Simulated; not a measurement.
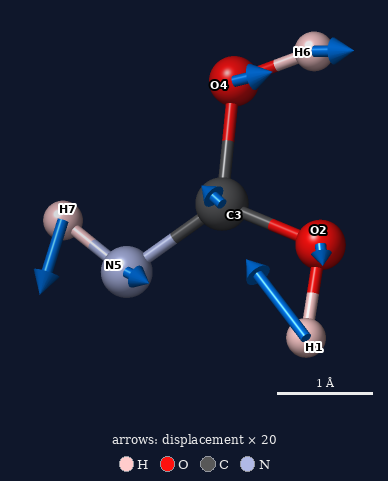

A relaxation of CH3NO2. The starting structure is drawn; blue arrows show the displacements, magnified 20 times. The two geometries are superimposed by the best rigid fit.

The picture is a ball-and-stick view, seen at a tilt.



The calculation used an electronic-structure code, RKS PBE0-D4/def2-TZVP.

The input:
```yaml
crystal:
  periodic: [false, false, false]
  atoms:
    - {symbol: H, position_ang: [-0.789341, 0.411297, 0.473317]}
    - {symbol: O, position_ang: [-0.244900, 1.193042, 0.116256]}
    - {symbol: C, position_ang: [0.808902, 0.713751, -0.517619]}
    - {symbol: O, position_ang: [1.581788, 1.691474, -1.020723]}
    - {symbol: N, position_ang: [1.067737, -0.522756, -0.641147]}
    - {symbol: H, position_ang: [1.171871, 2.533991, -0.793024]}
    - {symbol: H, position_ang: [1.925577, -0.652667, -1.164636]}
basis:
  gaussian: {orbitals: def2-TZVP}
hamiltonian: {xc: pbe0, dispersion: d4}
relax: {f_tol: 0.005, max_steps: 200}
```

Command:
```bash
dft run in.yaml --threads 4 --pin off --events-out ev --progress --plain --max-ram 9574MiB
```

Question: Atoms of which element are displaced furthest, and by how much?

Answer: Hydrogen: up to 0.060 Å, against 0.023 Å for oxygen.

Question: Describe the change and its energy.

Answer: After 5 geometry steps the energy has fallen by 8.86 kJ/mol. The largest force component goes from 1.8 to 0.0024 eV/Å. H1 moves most after the best rigid fit: 0.060 Å. By element the largest moves are H 0.060 Å, O 0.023 Å, C 0.017 Å, N 0.016 Å. Some distances before and after: H1–O2 1.017 → 0.965 Å, O2–C3 1.320 → 1.343 Å, C3–N5 1.269 → 1.256 Å, C3–O4 1.344 → 1.338 Å. Among the angles between lasting bonds that change: O4–C3–N5 123.7° → 126.6°, H1–O2–C3 108.5° → 106.3°.

Time and hardware: the PBE0-D4/def2-TZVP relaxation behind this (7 atoms in its input) took 9.5 s (wall time) on 4 threads of Arm Neoverse V1. The host was shared, so the time is rough. The program was a development build.
